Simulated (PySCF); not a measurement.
# C₈H₉N: runs on many settings

Which settings matter for C₈H₉N (`[H]/N=C/[C@@H]1[C@H]2[C@H](C)[C@@]21C#C`), and how do bad ones show?

Programs: PySCF 2.14.0, with density-fitted response routines of our own. Each step states its level of theory. These are calculated values for one molecule, in the gas phase or a continuum, unless marked as measured. Atoms count from 0, in the outputs and in this text.

### 1 Starting geometry

18 atoms, charge 0, multiplicity 1; geometry from: GFN2-xTB.

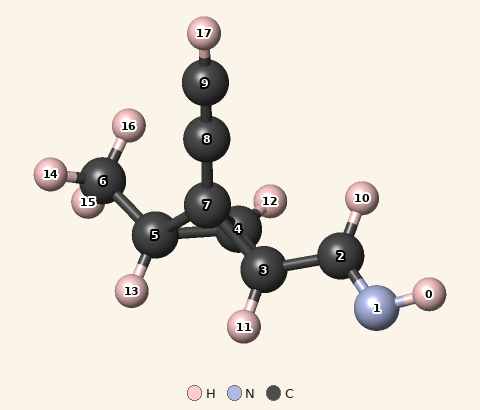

The starting geometry (hydrogen pink, nitrogen light blue, carbon dark grey), atoms numbered.

### 2 Nuclear shieldings: PBE0/pcSseg-1

What the job is given:

```
{"job": {"kind": "nmr", "xc": "PBE0", "basis": "pcSseg-1"}, "charge": 0, "multiplicity": 1}
H      4.262340     0.444651    -0.165395
N      3.480426     0.056465     0.356624
C      2.363841     0.110805    -0.217717
C      1.166928    -0.414786     0.449399
C      0.086315    -1.038663    -0.390746
C     -1.034424    -0.865258     0.586120
C     -2.457438    -0.889426     0.088738
C     -0.152476     0.302383     0.216791
C     -0.436537     1.589157    -0.246486
C     -0.685735     2.701405    -0.625710
H      2.184440     0.538111    -1.215950
H      1.365831    -0.822047     1.437009
H      0.107489    -1.403098    -1.395611
H     -0.906839    -1.289490     1.580246
H     -3.104323    -0.338150     0.768657
H     -2.819402    -1.914359     0.026104
H     -2.524356    -0.433265    -0.896617
H     -0.904837     3.671883    -0.955431
```

Level: GIAO PBE0/pcSseg-1 NMR shielding, non-relativistic, gas phase.

Launch:

```bash
> OMP_NUM_THREADS=1 python probes_run.py task.json out
```

This one command runs all jobs of the session in turn.

Output:

```text
coarse grid: 15336 points
cycle   1  E = -364.2604926754  dE =  1.653e+00  |g| = 4.929e-01  |ddm| = 4.146e+00
cycle   2  E = -364.2234765732  dE =  3.702e-02  |g| = 6.581e-01  |ddm| = 1.393e+00
cycle   3  E = -364.3164243473  dE = -9.295e-02  |g| = 1.646e-01  |ddm| = 8.039e-01
cycle   4  E = -364.3225485254  dE = -6.124e-03  |g| = 4.213e-02  |ddm| = 1.950e-01
cycle   5  E = -364.3227905456  dE = -2.420e-04  |g| = 2.880e-02  |ddm| = 5.975e-02
cycle   6  E = -364.3229870431  dE = -1.965e-04  |g| = 4.235e-03  |ddm| = 2.647e-02
cycle   7  E = -364.3229911583  dE = -4.115e-06  |g| = 1.130e-03  |ddm| = 5.050e-03
final grid: 149008 points
cycle   8  E = -364.3755134196  dE = -4.660e-05  |g| = 8.101e-03  |ddm| = 7.221e-02
cycle   9  E = -364.3755093888  dE =  4.031e-06  |g| = 9.085e-03  |ddm| = 1.890e-02
cycle  10  E = -364.3755295849  dE = -2.020e-05  |g| = 1.986e-03  |ddm| = 9.883e-03
cycle  11  E = -364.3755305537  dE = -9.688e-07  |g| = 4.171e-04  |ddm| = 1.843e-03
cycle  12  E = -364.3755305891  dE = -3.533e-08  |g| = 1.815e-04  |ddm| = 6.370e-04
cycle  13  E = -364.3755305965  dE = -7.482e-09  |g| = 4.862e-05  |ddm| = 2.623e-04
cycle  14  E = -364.3755305970  dE = -4.865e-10  |g| = 1.656e-05  |ddm| = 5.468e-05
converged SCF energy = -364.3755305970

GIAO shielding tensors (ppm)
atom      isotropic    diamagn.    paramagn.     s11        s22        s33       span
  0 H       20.760      27.974      -7.214     12.840     24.471     24.970     12.130
  1 N      -94.047     313.613    -407.660   -431.204    -85.116    234.180    665.384
  2 C       14.230     250.381    -236.151    -90.740     13.901    119.530    210.270
  3 C      131.842     252.196    -120.354    105.226    114.267    176.033     70.807
  4 C      161.688     254.741     -93.053    124.809    174.145    186.111     61.301
  5 C      143.420     253.339    -109.920    118.189    137.075    174.994     56.805
  6 C      171.205     245.586     -74.381    158.070    165.412    190.133     32.063
  7 C      174.012     253.194     -79.182    132.232    190.359    199.446     67.214
  8 C      103.078     246.815    -143.737     -0.110     15.169    294.176    294.286
  9 C      106.374     260.774    -154.400     25.267     43.121    250.734    225.467
 10 H       23.778      30.575      -6.797     21.481     22.252     27.602      6.121
 11 H       29.975      32.271      -2.296     24.355     28.653     36.917     12.562
 12 H       29.365      33.551      -4.186     24.962     27.364     35.769     10.807
 13 H       30.549      31.660      -1.111     23.501     29.675     38.470     14.969
 14 H       30.185      27.886       2.299     25.458     27.594     37.504     12.047
 15 H       30.250      27.266       2.984     25.420     27.493     37.836     12.417
 16 H       30.926      29.562       1.364     26.406     30.048     36.323      9.917
 17 H       29.942      35.155      -5.212     24.548     24.702     40.577     16.029
```

Wall time 16 s (1 thread of AMD EPYC 9R45, shared host); peak memory 0.87 GiB.

Shifts follow as δ = σ(reference) − σ, with reference shieldings (ppm) from runs at the same level and on the same kind of geometry: ¹H TMS 31.72, ¹³C TMS 186.9, ¹⁵N NH3 267.7. The references are single molecules in the gas phase, so shifts against H2O, NH3, PH3, H3PO4 or CFCl3 are not on the usual liquid scales and can be off by tens of ppm. Atoms listed in one row are averaged.

```
        atoms                               environment  σ (ppm)  δ (ppm)  δ scaled to CDCl3
           C2                                C=N carbon     14.2    172.7              166.6
           C8                             alkyne carbon    103.1     83.8               79.9
           C9                    terminal alkyne carbon    106.4     80.6               76.7
           C3                three-membered-ring carbon    131.8     55.1               51.8
           C5                three-membered-ring carbon    143.4     43.5               40.5
           C4                three-membered-ring carbon    161.7     25.2               22.7
           C6                             methyl carbon    171.2     15.7               13.4
           C7                three-membered-ring carbon    174.0     12.9               10.7
           H0             hydrogen on an imine nitrogen    20.76    10.96                  –
          H10                  hydrogen on a C=N carbon    23.78     7.94               7.59
          H12  hydrogen on a three-membered-ring carbon    29.36     2.35               2.32
          H17      hydrogen on a terminal alkyne carbon    29.94     1.77               1.78
          H11  hydrogen on a three-membered-ring carbon    29.97     1.74               1.75
H14, H15, H16               hydrogen on a methyl carbon    30.45     1.26               1.30
          H13  hydrogen on a three-membered-ring carbon    30.55     1.17               1.21
           N1                            imine nitrogen    -94.0    361.8                  –
```

The scaled column applies a straight-line fit of computed shieldings to shifts measured in CDCl3 (root-mean-square error 0.16 ppm for H, 1.9 ppm for C).

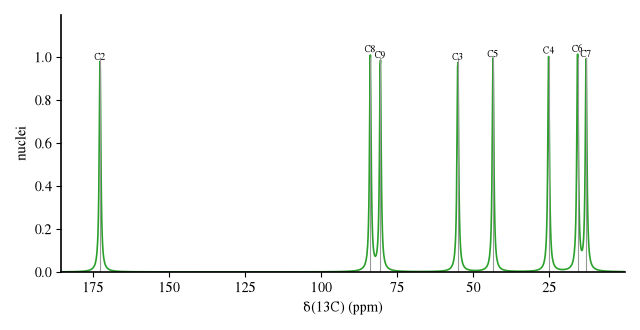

¹³C lines at the computed shifts, without couplings. Lines are broadened to a width of 0.64 ppm (Lorentzian).

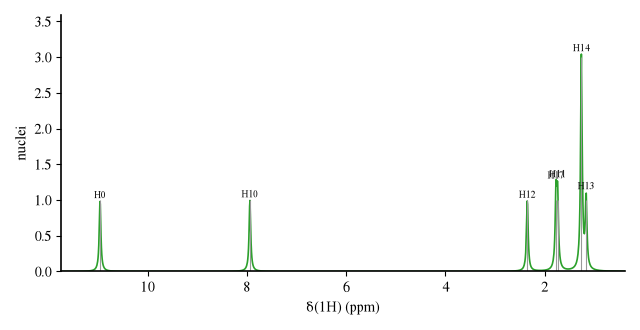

¹H lines at the computed shifts, without couplings. Lines are broadened to a width of 0.04 ppm (Lorentzian).

Charges from the same density, by scheme (e):

```
atoms  Mulliken    IAO  Hirshfeld  ESP fit
   N1     -0.33  -0.43      -0.23    -0.72
   C2      0.11   0.05       0.05     0.40
   C3     -0.11  -0.12      -0.03    -0.10
   C4     -0.04  -0.14      -0.04    -0.32
   C5     -0.19  -0.09      -0.01     0.19
   C6     -0.16  -0.43      -0.11    -0.50
   C7     -0.28  -0.02       0.00    -0.13
   C8      0.49  -0.04      -0.04     0.17
   C9     -0.48  -0.25      -0.12    -0.52
```

Hirshfeld charges:

H0 0.11; N1 -0.23; C2 0.05; C3 -0.03; C4 -0.04; C5 -0.01; C6 -0.11; C7 0.00; C8 -0.04; C9 -0.12; H10 0.04; H11 0.05; H12 0.06; H13 0.04; H14 0.05; H15 0.05; H16 0.04; H17 0.09

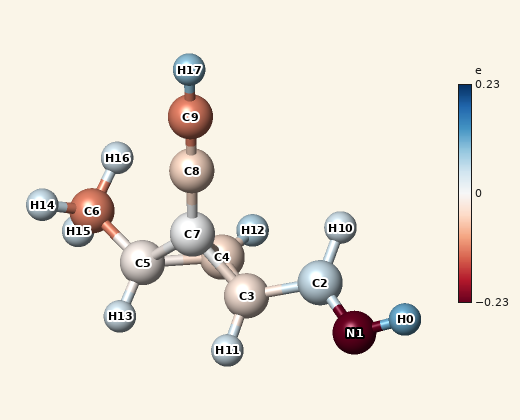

Hirshfeld charges, as colours on the atoms.

Mayer bond orders: N1–C2 2.04, C2–C3 1.00, C3–C4 0.89, C4–C5 0.92, C5–C6 1.06, C5–C7 0.96, C7–C8 0.95, C8–C9 2.28, C7–C3 0.94, C7–C4 0.82.

Ring of atoms C3, C4, C7: NICS(0) -44.0, NICS(1) -10.2, NICS(1)zz -20.4 ppm (means of both faces; NICS(1) differs between them: -6.4 and -14.0). The ring holds saturated atoms, so no π current runs round it: these values come from its σ bonds, any local π bonds and neighbouring rings, and say nothing of aromaticity.

In rings of three or four atoms NICS is ruled by the nearby σ bonds, so it says little on aromaticity.

Ring of atoms C4, C5, C7: NICS(0) -46.1, NICS(1) -10.6, NICS(1)zz -20.4 ppm (means of both faces; NICS(1) differs between them: -14.0 and -7.1). The ring holds saturated atoms, so no π current runs round it: these values come from its σ bonds, any local π bonds and neighbouring rings, and say nothing of aromaticity.

In rings of three or four atoms NICS is ruled by the nearby σ bonds, so it says little on aromaticity.

### 3 TDDFT and polarisability: PBE0/def2-SVPD

The job, as its differences from that of step 2:

```diff
@@ -1,2 +1,2 @@
-{"job": {"kind": "nmr", "xc": "PBE0", "basis": "pcSseg-1"}, "charge": 0, "multiplicity": 1}
+{"job": {"kind": "uv", "xc": "PBE0", "basis": "def2-SVPD", "nstates": 6, "ntriplets": 2}, "charge": 0, "multiplicity": 1}
 H      4.262340     0.444651    -0.165395
```

Method: TDDFT PBE0/def2-SVPD, vertical, gas phase, core orbitals frozen in the response.

Output:

```text
coarse grid: 15336 points
cycle   1  E = -364.0679851196  dE =  1.565e+00  |g| = 4.697e-01  |ddm| = 1.372e+01
cycle   2  E = -364.0282571698  dE =  3.973e-02  |g| = 6.446e-01  |ddm| = 4.461e+00
cycle   3  E = -364.1208663748  dE = -9.261e-02  |g| = 1.564e-01  |ddm| = 2.801e+00
cycle   4  E = -364.1265446535  dE = -5.678e-03  |g| = 4.052e-02  |ddm| = 4.356e-01
cycle   5  E = -364.1267698566  dE = -2.252e-04  |g| = 2.827e-02  |ddm| = 1.490e-01
cycle   6  E = -364.1269641509  dE = -1.943e-04  |g| = 3.918e-03  |ddm| = 6.419e-02
cycle   7  E = -364.1269677667  dE = -3.616e-06  |g| = 1.042e-03  |ddm| = 1.294e-02
final grid: 149008 points
cycle   8  E = -364.1783490715  dE = -4.583e-05  |g| = 7.718e-03  |ddm| = 2.644e-01
cycle   9  E = -364.1783447100  dE =  4.361e-06  |g| = 8.792e-03  |ddm| = 5.487e-02
cycle  10  E = -364.1783642953  dE = -1.959e-05  |g| = 1.958e-03  |ddm| = 2.857e-02
cycle  11  E = -364.1783652630  dE = -9.677e-07  |g| = 3.759e-04  |ddm| = 4.244e-03
cycle  12  E = -364.1783652916  dE = -2.859e-08  |g| = 1.733e-04  |ddm| = 1.247e-03
cycle  13  E = -364.1783652985  dE = -6.867e-09  |g| = 5.117e-05  |ddm| = 6.403e-04
cycle  14  E = -364.1783652991  dE = -5.666e-10  |g| = 1.695e-05  |ddm| = 1.877e-04
converged SCF energy = -364.1783652991

Static polarisability (au): isotropic 99.574, principal 72.499 108.511 117.712

Singlet excitations
state   eV       nm        f      main configurations
  1   5.0738    244.4   0.00050   H-1->L 0.82, H-2->L 0.11
  2   5.3346    232.4   0.03110   H->L 0.91
  3   5.8212    213.0   0.01432   H->L+1 0.38, H->L+2 0.38
  4   6.0342    205.5   0.07741   H-2->L 0.65, H->L+1 0.11, H-1->L 0.10
  5   6.2971    196.9   0.04396   H->L+2 0.37, H->L+1 0.26, H-2->L+1 0.11
  6   6.7463    183.8   0.01315   H->L+3 0.85

Triplet excitations (Tamm-Dancoff, eV): 4.2523 4.5552
```

Wall time 25 s (1 thread of AMD EPYC 9R45, shared host); peak memory 1 GiB.

Frontier orbitals and where they lie:

```
orbital     eV                      atoms
 HOMO−3  -8.89  N1 28 %, C2 17 %, C8 14 %
 HOMO−2  -7.74  C9 20 %, N1 18 %, C8 18 %
 HOMO−1  -7.50   N1 50 %, C2 13 %, C9 6 %
   HOMO  -6.95  C9 25 %, C8 18 %, C4 18 %
   LUMO  -0.55   N1 29 %, C2 28 %, C4 8 %
 LUMO+1   0.55   C9 27 %, C8 23 %, C7 8 %
 LUMO+2   0.70   C9 25 %, C8 19 %, C4 8 %
```

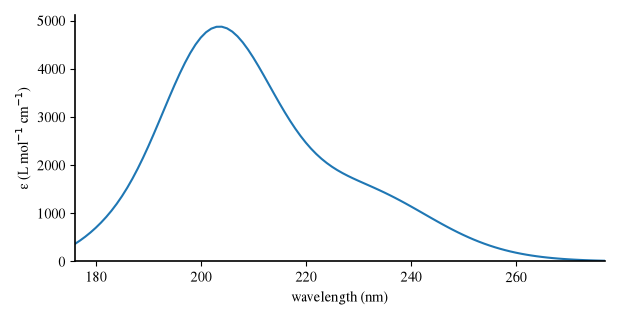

Absorption spectrum: each of the 6 states is a Gaussian band of 0.4 eV half-width at 1/e. Beyond the last state computed it falls off for lack of states.

Ground-state properties from the same run:

```
           property  computed
  dipole moment (D)      2.27
polarisability (Å³)     14.76
 HOMO–LUMO gap (eV)      6.40
      −ε(HOMO) (eV)      6.95
```

[end of part 1 of 2]
